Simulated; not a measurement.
# TiB2SbC3: from a guess to a relaxed structure, part 3 of 4

Where does this trial cell of TiB2SbC3 go when cell and atoms are let free?

DFT PBE, scalar-relativistic, plane waves, PAW. Earlier steps stand in the parts before.

## (4) Coarse relaxation, continued

The end of the coarse run is made exact in the group found at a tolerance of 0.06 Å and reduced to its primitive cell.

The input, input.yaml:

```yaml
crystal:
  lattice:
    - [3.9390763866, 0.0, 0.0]
    - [0.0, 3.9390763866, 0.0]
    - [0.0, 0.0, 6.0090125826]
  atoms:
    - { symbol: Ti, position: [0.5, 0.5, 0.5] }
    - { symbol: B, position: [0.5, 0.5, 0.1310050353] }
    - { symbol: B, position: [0.5, 0.5, 0.8689949647] }
    - { symbol: Sb, position: [0.0, 0.0, 0.0] }
    - { symbol: C, position: [0.0, 0.5, 0.5] }
    - { symbol: C, position: [0.5, 0.0, 0.5] }
    - { symbol: C, position: [0.0, 0.0, 0.5] }
basis:
  ecutwfc: 420
kpoints:
  mp_grid: { grid: [4, 4, 4] }
hamiltonian:
  xc: pbe
scf:
  occupations: { method: gaussian, width: 0.1 }
  lower_state_search: "off"
output:
  forces: true
  stress: true
  eigenvalues: true
relax:
  adjacent_minimum: "off"
  f_tol: 0.04
  max_steps: 70
  cell: { stress_tol: 0.4 }
```

Command:

```console
> dft run input.yaml --threads 1 --pin off --max-ram 2048MiB --backend cpu --events-out ev --progress --plain --runs-dir out
```

Output (excerpt; [...] marks lines left out):

```text
[...]
relax step   4: F+E_penalty+E_count = -10035.03601467 eV  Δ(F+E_penalty+E_count) = -5.504e-4 eV  max|allowed force component| = 5.640e-3 eV/Å  Δτ_max = 0.0000 Å  P = +0.051 GPa  Ω = 93.748 Å³  stress off target by 7.40e-2 GPa  SCF on the basis re-selected at this cell (its energy is not [...]
SCF converged after 6 iterations
Free energy (F): -10035.036015 eV
[...]
E sigma→0 (E₀):  -10035.021293 eV
[...]
    - { symbol: B, position: [0.5, 0.5, 0.13043451470791062] }
    - { symbol: B, position: [0.5, 0.5, 0.8695654852920893] }
    - { symbol: Sb, position: [-3.073679279854877e-34, -6.991525591077291e-36, 5.1551239912288466e-21] }
    - { symbol: C, position: [8.382327608658422e-35, 0.5, 0.49999999999999994] }
    - { symbol: C, position: [0.5, -6.943778587040668e-36, 0.49999999999999994] }
    - { symbol: C, position: [-3.073679279854877e-34, -6.991525591077291e-36, 0.49999999999999994] }
```

Wall time 11 s (1 thread of Intel Xeon Platinum 8375C at 2.90GHz (Ice Lake), shared host); peak memory 0.46 GiB.

## (5) Spin check on a coarse mesh

The input, input.yaml:

```yaml
crystal:
  lattice:
    - [3.9668231268, 0.0, 0.0]
    - [0.0, 3.9668231268, 0.0]
    - [0.0, 0.0, 5.9576937547]
  atoms:
    - { symbol: Ti, position: [0.5, 0.5, 0.5], spin: 1.0 }
    - { symbol: B, position: [0.5, 0.5, 0.1304345147] }
    - { symbol: B, position: [0.5, 0.5, 0.8695654853] }
    - { symbol: Sb, position: [0.0, 0.0, 0.0] }
    - { symbol: C, position: [0.0, 0.5, 0.5] }
    - { symbol: C, position: [0.5, 0.0, 0.5] }
    - { symbol: C, position: [0.0, 0.0, 0.5] }
basis:
  ecutwfc: 420
kpoints:
  mp_grid: { grid: [4, 4, 4] }
hamiltonian:
  xc: pbe
scf:
  occupations: { method: gaussian, width: 0.1 }
  lower_state_search: "off"
output:
  forces: true
  stress: true
  eigenvalues: true
  populations: true
magnetization:
  spin_polarized: true
```

Command:

```console
> dft run input.yaml --threads 1 --pin off --max-ram 2048MiB --backend cpu --events-out ev --progress --plain --runs-dir out
```

Output (excerpt; [...] marks lines left out):

```text
[...]
SCF converged after 19 iterations
Magnetization: -0.0000 μB (22.5000 up, 22.5000 down)
Absolute magnetization: 0.0000 μB (∫|ρ↑−ρ↓|, with the PAW one-centre terms)
Spin contamination: 0.0000 ħ² per cell (⟨S²⟩ above its minimum at these occupations)
[...]
Free energy (F): -10035.036015 eV
[...]
E sigma→0 (E₀):  -10035.021293 eV
Entropy (-TS):   -0.029443 eV (-4.206 meV/atom)
Fermi energy:    8.402459 eV
[...]
        0.000000       0.000000       0.073976
  P = ⅓ Tr σ = 0.0508 GPa (0.508 kbar)
--- Band table (eV; the first three rows and the last of 36) ---
[...]
--- Löwdin populations: 7 sites ---
  site symbol       q [e]    m [muB]
     0     Ti     11.1730    -0.0000
     1      B      3.4489    -0.0000
     2      B      3.4489    -0.0000
     3     Sb     14.0019     0.0000
     4      C      4.3264     0.0000
     5      C      4.3264     0.0000
     6      C      4.1366     0.0000
  spilling = 0.003061 (of n_electrons = 45.000000)
```

It took 10 s on 1 thread of Intel Xeon Platinum 8375C at 2.90GHz (Ice Lake), shared host; peak memory 0.46 GiB.

By site:

```csv
atom,Löwdin electrons
Ti1,11.17
B2,3.45
B3,3.45
Sb4,14.00
C5,4.33
C6,4.33
C7,4.14
```

The same cell is solved with trial moments on Ti. The largest site moment that stays is 0.00 μB and the cell's total 0.00 μB. The workflow keeps spin only above 0.25 μB on a site, so the next run goes without spin.

## (6) Relaxation on the finer mesh

The end of the coarse run is made exact in the group found at a tolerance of 0.06 Å and reduced to its primitive cell.

input.yaml, as its differences from that of step 5:

```diff
@@ -6,3 +6,3 @@
   atoms:
-    - { symbol: Ti, position: [0.5, 0.5, 0.5], spin: 1.0 }
+    - { symbol: Ti, position: [0.5, 0.5, 0.5] }
     - { symbol: B, position: [0.5, 0.5, 0.1304345147] }
@@ -16,3 +16,3 @@
 kpoints:
-  mp_grid: { grid: [4, 4, 4] }
+  mp_grid: { grid: [10, 10, 6] }
 hamiltonian:
@@ -21,3 +21,2 @@
   occupations: { method: gaussian, width: 0.1 }
-  lower_state_search: "off"
 output:
@@ -26,4 +25,6 @@
   eigenvalues: true
-  populations: true
-magnetization:
-  spin_polarized: true
+relax:
+  adjacent_minimum: "off"
+  f_tol: 0.01
+  max_steps: 80
+  cell: { stress_tol: 0.05 }
```

Command:

```console
> dft run input.yaml --threads 1 --pin off --max-ram 2048MiB --backend cpu --events-out ev --progress --plain --runs-dir out
```

Output:

```text
Warning: RAYON_NUM_THREADS=1 ignored (pool sized by the plan → 1); use --threads N
[... 11 set-up lines as earlier in the session ...]
Crystal: 7 atoms, lattice volume = 93.748 Å³
Basis set: ecut = 420 eV, 1811 PW (Γ), exchange–correlation on 54×54×80 points (8 copies of the dense FFT grid, shifted against one another)
Bands: 30, of which v1, the nominal top of the filled ones, is band 23 counted from 1 (22 counted from 0)
[... 1 set-up line as earlier in the session ...]
Space group: P4/mmm (ITA 123), of the structure as read, at distance tolerance 4.5e-5 Å
k-points: 84 of 600
[... 12 set-up lines as earlier in the session ...]
SCF iter   1: F=—  HF=-10034.911758 eV  |F-HF|=—  |Δ(HF+E_count)|=         —  Δρ=9.57e-3  dr2=9.93e-2  ethr=1.77e-3  ⟨swp⟩=5.8  Hψ=11166  notcnv=0  defer=2
preconditioner: auto → Kerker (q_TF=auto, 2.414 Å⁻¹)  [metal: Δε(μ)=0.021 eV  Ē_g=7.161 eV  σ=0.100 eV  W_gap=0.12  n_scr=20 (ndim 8)  ℏωp=19.9 eV  f_vac=0.000  D(μ)=4.55/eV (n_scr^D=36)]
SCF iter   2: F=—  HF=-10034.899930 eV  |F-HF|=—  |Δ(HF+E_count)|=   1.18e-2  Δρ=4.18e-3  dr2=1.82e-2  ethr=2.21e-4  ⟨swp⟩=1.8  Hψ=3331  notcnv=0  defer=49
SCF iter   3: F=—  HF=-10034.897970 eV  |F-HF|=—  |Δ(HF+E_count)|=   1.96e-3  Δρ=6.18e-4  dr2=2.45e-4  ethr=4.04e-5  ⟨swp⟩=1.9  Hψ=2754  notcnv=0  defer=49
SCF iter   4: F=—  HF=-10034.898056 eV  |F-HF|=—  |Δ(HF+E_count)|=   8.52e-5  Δρ=1.27e-4  dr2=1.32e-5  ethr=5.45e-7  ⟨swp⟩=2.1  Hψ=3428  notcnv=0  defer=49
SCF iter   5: F=—  HF=-10034.898001 eV  |F-HF|=—  |Δ(HF+E_count)|=   5.46e-5  Δρ=2.71e-5  dr2=9.76e-7  ethr=2.93e-8  ⟨swp⟩=2.0  Hψ=3358  notcnv=0  defer=51
SCF iter   6: F=-10034.898001 eV  HF=-10034.898001 eV  |F-HF|=2.61e-8  |Δ(HF+E_count)|=   2.71e-7  Δρ=7.41e-6  dr2=8.09e-8  ethr=2.22e-10  ⟨swp⟩=8.5  Hψ=10603  notcnv=0
SCF 1 converged in 6 iterations: F = -10034.898001 eV  dr2 = 8.09e-8
relax step   1: F+E_penalty+E_count = -10034.89800134 eV  Δ(F+E_penalty+E_count) = +0.000e0 eV  max|allowed force component| = 1.480e-1 eV/Å  Δτ_max = 0.0000 Å  P = -0.438 GPa  Ω = 93.748 Å³  (6 SCF iters, dr2 threshold 1.00e-7 eV, accepted)
Crystal: 7 atoms, lattice volume = 93.227 Å³
Basis set: ecut = 420 eV, 1803 PW (Γ), exchange–correlation on 54×54×80 points (8 copies of the dense FFT grid, shifted against one another)
[... 2 set-up lines as earlier in the session ...]
iter 1 solved again at ethr=1.61e-5 eV; its pass at ethr=3.10e-3 eV (dr2=7.26e-3 eV) is discarded
SCF iter   1: F=—  HF=-10034.903625 eV  |F-HF|=—  |Δ(HF+E_count)|=         —  Δρ=1.59e-3  dr2=7.42e-3  ethr=1.61e-5  ⟨swp⟩=2.8  Hψ=13379  notcnv=0
preconditioner: auto → Kerker (q_TF=auto, 2.416 Å⁻¹)  [metal: Δε(μ)=0.017 eV  Ē_g=7.151 eV  σ=0.100 eV  W_gap=0.09  n_scr=20 (ndim 8)  ℏωp=20.0 eV  f_vac=0.000  D(μ)=4.44/eV (n_scr^D=36)]
SCF iter   2: F=—  HF=-10034.902868 eV  |F-HF|=—  |Δ(HF+E_count)|=   7.57e-4  Δρ=7.92e-4  dr2=2.31e-3  ethr=1.61e-5  ⟨swp⟩=1.0  Hψ=2520  notcnv=0
SCF iter   3: F=—  HF=-10034.902501 eV  |F-HF|=—  |Δ(HF+E_count)|=   3.68e-4  Δρ=1.92e-4  dr2=1.07e-4  ethr=5.12e-6  ⟨swp⟩=1.4  Hψ=2572  notcnv=0
SCF iter   4: F=—  HF=-10034.902421 eV  |F-HF|=—  |Δ(HF+E_count)|=   7.98e-5  Δρ=6.53e-5  dr2=5.74e-6  ethr=2.37e-7  ⟨swp⟩=2.1  Hψ=3074  notcnv=0
iter 5 did not close the SCF: its close was put off for the readings that it lacked (scf_convergence_deferred on its scf_iter line)
SCF iter   5: F=-10034.902420 eV  HF=-10034.902420 eV  |F-HF|=5.83e-8  |Δ(HF+E_count)|=   7.45e-7  Δρ=1.49e-5  dr2=2.95e-7  ethr=1.27e-8  ⟨swp⟩=2.1  Hψ=3420  notcnv=0
SCF iter   6: F=-10034.902420 eV  HF=-10034.902420 eV  |F-HF|=2.23e-9  |Δ(HF+E_count)|=   1.92e-8  Δρ=4.72e-6  dr2=2.88e-8  ethr=6.55e-10  ⟨swp⟩=2.9  Hψ=8941  notcnv=0
SCF 2 converged in 6 iterations: F = -10034.902420 eV  dr2 = 2.88e-8
relax step   2: F+E_penalty+E_count = -10034.90242001 eV  Δ(F+E_penalty+E_count) = -4.419e-3 eV  max|allowed force component| = 2.440e-2 eV/Å  Δτ_max = 0.0044 Å  P = +0.000 GPa  Ω = 93.227 Å³  energy of the carried Pulay correction = +6.432e-4 eV  (6 SCF iters, dr2 threshold 7.00e-7 eV, accepted)
Crystal: 7 atoms, lattice volume = 93.129 Å³
iter 1 solved again at ethr=1.61e-6 eV; its pass at ethr=3.10e-3 eV (dr2=7.24e-4 eV) is discarded
SCF iter   1: F=—  HF=-10034.903092 eV  |F-HF|=—  |Δ(HF+E_count)|=         —  Δρ=5.69e-4  dr2=7.53e-4  ethr=1.61e-6  ⟨swp⟩=2.0  Hψ=13070  notcnv=0
preconditioner: auto → Kerker (q_TF=auto, 2.417 Å⁻¹)  [metal: Δε(μ)=0.012 eV  Ē_g=7.155 eV  σ=0.100 eV  W_gap=0.07  n_scr=20 (ndim 8)  ℏωp=20.0 eV  f_vac=0.000  D(μ)=4.38/eV (n_scr^D=36)]
SCF iter   2: F=—  HF=-10034.903009 eV  |F-HF|=—  |Δ(HF+E_count)|=   8.26e-5  Δρ=2.69e-4  dr2=2.23e-4  ethr=1.61e-6  ⟨swp⟩=1.1  Hψ=2534  notcnv=0
SCF iter   3: F=—  HF=-10034.902905 eV  |F-HF|=—  |Δ(HF+E_count)|=   1.05e-4  Δρ=7.79e-5  dr2=1.70e-5  ethr=4.96e-7  ⟨swp⟩=1.3  Hψ=2556  notcnv=0
SCF iter   4: F=—  HF=-10034.902902 eV  |F-HF|=—  |Δ(HF+E_count)|=   3.00e-6  Δρ=2.53e-5  dr2=9.02e-7  ethr=3.78e-8  ⟨swp⟩=2.1  Hψ=3132  notcnv=0
iter 5 did not close the SCF: its close was put off for the readings that it lacked (scf_convergence_deferred on its scf_iter line)
SCF iter   5: F=-10034.902901 eV  HF=-10034.902901 eV  |F-HF|=3.87e-9  |Δ(HF+E_count)|=   1.50e-7  Δρ=5.55e-6  dr2=3.54e-8  ethr=2.00e-9  ⟨swp⟩=2.1  Hψ=3473  notcnv=0
SCF iter   6: F=-10034.902901 eV  HF=-10034.902901 eV  |F-HF|=3.78e-10  |Δ(HF+E_count)|=   2.27e-9  Δρ=1.49e-6  dr2=3.05e-9  ethr=7.88e-11  ⟨swp⟩=2.4  Hψ=8587  notcnv=0
SCF 3 converged in 6 iterations: F = -10034.902901 eV  dr2 = 3.05e-9
relax step   3: F+E_penalty+E_count = -10034.90290139 eV  Δ(F+E_penalty+E_count) = -4.814e-4 eV  max|allowed force component| = 9.456e-3 eV/Å  Δτ_max = 0.0014 Å  P = +0.058 GPa  Ω = 93.129 Å³  energy of the carried Pulay correction = +7.639e-4 eV  (6 SCF iters, dr2 threshold 3.72e-7 eV, accepted)
Crystal: 7 atoms, lattice volume = 93.183 Å³
iter 1 solved again at ethr=7.19e-8 eV; its pass at ethr=3.10e-3 eV (dr2=3.24e-5 eV) is discarded
SCF iter   1: F=—  HF=-10034.902915 eV  |F-HF|=—  |Δ(HF+E_count)|=         —  Δρ=1.20e-4  dr2=3.10e-5  ethr=7.19e-8  ⟨swp⟩=2.2  Hψ=13098  notcnv=0
preconditioner: auto → Kerker (q_TF=auto, 2.417 Å⁻¹)  [metal: Δε(μ)=0.010 eV  Ē_g=7.153 eV  σ=0.100 eV  W_gap=0.06  n_scr=20 (ndim 8)  ℏωp=20.0 eV  f_vac=0.000  D(μ)=4.37/eV (n_scr^D=36)]
SCF iter   2: F=—  HF=-10034.902851 eV  |F-HF|=—  |Δ(HF+E_count)|=   6.47e-5  Δρ=5.30e-5  dr2=7.10e-6  ethr=6.90e-8  ⟨swp⟩=1.0  Hψ=2520  notcnv=0
SCF iter   3: F=—  HF=-10034.902850 eV  |F-HF|=—  |Δ(HF+E_count)|=   7.41e-7  Δρ=1.10e-5  dr2=2.00e-7  ethr=1.58e-8  ⟨swp⟩=1.1  Hψ=2525  notcnv=0
iter 4 did not close the SCF: its close was put off for the readings that it lacked (scf_convergence_deferred on its scf_iter line)
SCF iter   4: F=-10034.902850 eV  HF=-10034.902850 eV  |F-HF|=2.72e-9  |Δ(HF+E_count)|=   2.44e-8  Δρ=2.91e-6  dr2=7.74e-9  ethr=4.45e-10  ⟨swp⟩=1.8  Hψ=2892  notcnv=0
iter 5 did not close the SCF: its close was put off for the readings that it lacked (scf_convergence_deferred on its scf_iter line)
SCF iter   5: F=-10034.902850 eV  HF=-10034.902850 eV  |F-HF|=1.96e-10  |Δ(HF+E_count)|=  2.18e-10  Δρ=8.63e-7  dr2=8.06e-10  ethr=1.72e-11  ⟨swp⟩=2.2  Hψ=3757  notcnv=0
SCF iter   6: F=-10034.902850 eV  HF=-10034.902850 eV  |F-HF|=2.36e-11  |Δ(HF+E_count)|=  1.02e-10  Δρ=2.95e-7  dr2=8.13e-11  ethr=1.79e-12  ⟨swp⟩=1.8  Hψ=6949  notcnv=0
SCF 4 converged in 6 iterations: F = -10034.902850 eV  dr2 = 8.13e-11
relax step   4: F+E_penalty+E_count = -10034.90284974 eV  Δ(F+E_penalty+E_count) = +5.166e-5 eV  max|allowed force component| = 2.453e-3 eV/Å  Δτ_max = 0.0001 Å  P = -0.004 GPa  Ω = 93.183 Å³  energy of the carried Pulay correction = +6.971e-4 eV  (6 SCF iters, dr2 threshold 1.83e-8 eV, accepted)
Initial wavefunctions: pseudopotential atomic-orbital guess (no wavefunctions were taken with the density)
iter 1 solved again at ethr=1.36e-8 eV; its pass at ethr=3.10e-3 eV (dr2=6.13e-6 eV) is discarded
SCF iter   1: F=—  HF=-10034.902150 eV  |F-HF|=—  |Δ(HF+E_count)|=         —  Δρ=2.67e-5  dr2=1.07e-7  ethr=1.36e-8  ⟨swp⟩=3.3  Hψ=17666  notcnv=0
SCF iter   2: F=—  HF=-10034.902084 eV  |F-HF|=—  |Δ(HF+E_count)|=   6.59e-5  Δρ=1.46e-5  dr2=3.61e-8  ethr=2.39e-10  ⟨swp⟩=2.0  Hψ=4433  notcnv=0
SCF iter   3: F=—  HF=-10034.902084 eV  |F-HF|=—  |Δ(HF+E_count)|=   1.47e-7  Δρ=2.33e-6  dr2=3.07e-9  ethr=8.03e-11  ⟨swp⟩=2.0  Hψ=3652  notcnv=0
SCF iter   4: F=—  HF=-10034.902084 eV  |F-HF|=—  |Δ(HF+E_count)|=   1.18e-9  Δρ=9.57e-7  dr2=5.16e-10  ethr=6.82e-12  ⟨swp⟩=2.0  Hψ=2956  notcnv=0
iter 5 did not close the SCF: its close was put off for the readings that it lacked (scf_convergence_deferred on its scf_iter line)
SCF iter   5: F=-10034.902084 eV  HF=-10034.902084 eV  |F-HF|=1.82e-12  |Δ(HF+E_count)|=  1.20e-10  Δρ=1.81e-7  dr2=1.60e-11  ethr=1.15e-12  ⟨swp⟩=2.1  Hψ=3127  notcnv=0
SCF iter   6: F=-10034.902084 eV  HF=-10034.902084 eV  |F-HF|=1.82e-12  |Δ(HF+E_count)|=    0.00e0  Δρ=2.65e-8  dr2=5.88e-13  ethr=1.00e-12  ⟨swp⟩=3.1  Hψ=7924  notcnv=0
SCF 5 converged in 6 iterations: F = -10034.902084 eV  dr2 = 5.88e-13
relax step   5: F+E_penalty+E_count = -10034.90208382 eV  Δ(F+E_penalty+E_count) = +7.659e-4 eV  max|allowed force component| = 2.787e-3 eV/Å  Δτ_max = 0.0000 Å  P = -0.013 GPa  Ω = 93.183 Å³  stress off target by 1.37e-2 GPa  SCF on the basis re-selected at this cell (its energy is not comparable with the rows above)  (6 SCF iters)
basis re-selected at this cell: Δ(F+E_penalty+E_count) = +7.659e-4 eV, ΔP = -0.009 GPa vs the last step (what re-selecting the basis moved, of the pressure what is left beyond the Pulay correction that the steps carried, after the strain that the cell walked since its last selection, with what the two solves' SCF thresholds leave and, on support functions, any second-order correction that the steps lacked; it is no measure of the basis error at this ecutwfc). This SCF's stress stands 1.37e-2 GPa from its target on what of the cell is left free (relax.cell.stress_tol is 5.00e-2 GPa) and its largest allowed force component is 2.79e-3 eV/Å (relax.f_tol is 1.00e-2 eV/Å): within both
SCF converged after 6 iterations
Free energy (F): -10034.902084 eV
Harris-Foulkes:  -10034.902084 eV  (|F-HF|=1.82e-12)
Internal energy: -10034.880212 eV  (E = F + TS)
E sigma→0 (E₀):  -10034.891148 eV
Entropy (-TS):   -0.021872 eV (-3.125 meV/atom)
Fermi energy:    8.566215 eV
--- Per-component energies (eV) ---
  E_band       = -350.090484
  E_kinetic    = 808.221347
  E_local      = -3006.078023  (includes V_loc(G=0)·N_el)
  E_nonlocal   = 477.668535
  E_hartree    = 1256.262157
  E_xc         = -434.786649
  E_vxc        = -460.303969  (∫ρ·V_xc dr)
  E_paw        = -6071.810767  (= ΣΔE_a)
  E_vpaw       = -682.122800  (= ΣTr[D̂ρ^β])
  E_aug_tail   = 0.000126  (compensation charges beyond the density's cutoff)
  E_ewald      = -3064.356938
  E_smearing   = -0.021872  (= −TS)
  E_closure    = -0.000000  (closes the sum)
  Σ components = -10034.902084   (vs F -10034.902084, Δ=0.00e0)
--- Forces (eV/Å), atoms counted from 1 ---
  atom   1  Ti     0.00000000     0.00000000     0.00000000
  atom   2  B      0.00000000     0.00000000    -0.00278730
  atom   3  B      0.00000000     0.00000000     0.00278730
  atom   4  Sb    -0.00000000     0.00000000     0.00000000
  atom   5  C      0.00000000     0.00000000     0.00000000
  atom   6  C      0.00000000     0.00000000     0.00000000
  atom   7  C      0.00000000     0.00000000     0.00000000
  max |Σ_I F_I| component: 2.35e-29 eV/Å
--- Stress (GPa, compression-positive) ---
       -0.012935       0.000000       0.000000
        0.000000      -0.012935       0.000000
        0.000000       0.000000      -0.013740
  P = ⅓ Tr σ = -0.0132 GPa (-0.132 kbar)
--- Band table (eV; the first three rows and the last of 84) ---
  k-point 0: bands = ["-47.2017", "-23.6818", "-23.6818", "-23.4281", "-21.0008", "-20.9982", "-20.9982", "-20.9959", "-20.9766", "-5.2326", "-2.1995", "-0.4178", "2.7060", "3.1673", "3.2941", "3.2941", "4.5446", "6.5679", "6.5679", "6.6792", "7.9204", "9.0604", "9.4863", "9.4863", "9.6150", "9.6150", "10.0931", "10.3295", "12.9820", "13.2970"]
  k-point 1: bands = ["-47.2017", "-23.6818", "-23.6818", "-23.4282", "-21.0007", "-20.9982", "-20.9982", "-20.9959", "-20.9766", "-5.2002", "-2.3162", "-0.4171", "2.8398", "3.3104", "3.3104", "3.3750", "4.4445", "6.3044", "6.4604", "6.4604", "8.3641", "9.0178", "9.4429", "9.4429", "9.8892", "9.8892", "10.0939", "10.1688", "12.7049", "13.4355"]
  k-point 2: bands = ["-47.2017", "-23.6818", "-23.6818", "-23.4282", "-21.0007", "-20.9982", "-20.9982", "-20.9959", "-20.9767", "-5.1304", "-2.5398", "-0.4156", "3.0900", "3.3444", "3.3444", "3.8967", "4.2572", "5.7193", "6.2680", "6.2680", "8.9371", "9.0077", "9.4297", "9.4297", "9.7672", "10.0954", "10.3920", "10.3920", "12.3889", "13.3614"]
  k-point 83: bands = ["-47.2014", "-23.6999", "-23.6999", "-23.4223", "-21.0006", "-21.0006", "-20.9944", "-20.9841", "-20.9801", "-2.8281", "-1.1881", "-1.1881", "0.0884", "0.7333", "3.5821", "3.5821", "4.0438", "5.5412", "5.7457", "7.6040", "7.6040", "8.0192", "8.6821", "8.9990", "10.0464", "10.3250", "11.1486", "11.1486", "11.7397", "11.7397"]
--- Relaxed structure (4 steps of the walk, 4 accepted, 1 SCFs on fresh bases) ---
  F+E_penalty+E_count = -10034.90208382 eV   max|allowed force component| = 2.787e-3 eV/Å   (the final SCF, on the basis selected at the relaxed cell)
  cell:  # Å, volume = 93.1831 Å³
    - [3.9706062637104775, -1.839416616590129e-35, 0.0]
    - [-1.839416616590129e-35, 3.9706062637104775, 0.0]
    - [0.0, 0.0, 5.910488610468737]
  atoms:
    - { symbol: Ti, position: [0.5, 0.5, 0.5] }
    - { symbol: B, position: [0.5, 0.5, 0.13139894079624279] }
    - { symbol: B, position: [0.5, 0.5, 0.8686010592037572] }
    - { symbol: Sb, position: [-1.1666991542134088e-36, -4.1994396261963044e-37, -2.0798118334779784e-20] }
    - { symbol: C, position: [1.1091261915962012e-36, 0.5, 0.5] }
    - { symbol: C, position: [0.5, 1.964254018704725e-37, 0.5] }
    - { symbol: C, position: [1.1091261915962012e-36, 6.773289719671466e-39, 0.5] }
```

Run time: 52 s. Hardware: 1 thread of Intel Xeon Platinum 8375C at 2.90GHz (Ice Lake), shared host; peak memory 0.57 GiB.

Relaxation path:

```
step  E - E(step 1) (eV/cell)  largest force component (eV/Å)  pressure (GPa)  volume (Å³)
   1                   0.0000                          0.1480           -0.44        93.75
   2                  -0.0044                          0.0244            0.00        93.23
   3                  -0.0049                          0.0095            0.06        93.13
   4                  -0.0048                          0.0025            0.00        93.18
   5                  -0.0041                          0.0028           -0.01        93.18
```

Step 1 is the start. Step 5 repeats the geometry before it on a plane-wave basis chosen anew for that cell, so its energy need not be comparable with the rows above.

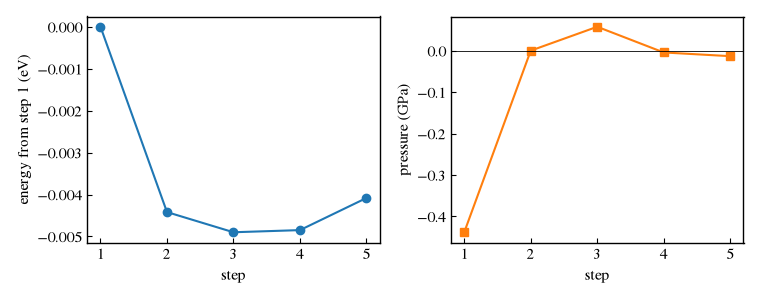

Energy and pressure along the relaxation.

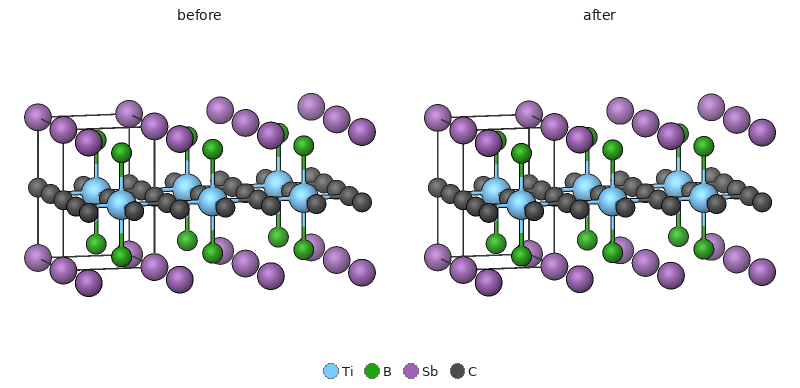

Before and after, at one scale. The change is too small to see at this scale.

|  | before | after | change |
| --- | --- | --- | --- |
| a (Å) | 3.967 | 3.971 | +0.1 % |
| b (Å) | 3.967 | 3.971 | +0.1 % |
| c (Å) | 5.958 | 5.910 | -0.8 % |
| volume (Å³/atom) | 13.39 | 13.31 | -0.6 % |
| shortest distance (Å) | 1.554 | 1.553 | -0.1 % |
| space group (0.01 Å) | P4/mmm | P4/mmm | same |

The run keeps the 16 symmetry operations of the start, so it could not have lowered the symmetry.

(Part 3 of 4 ends here.)
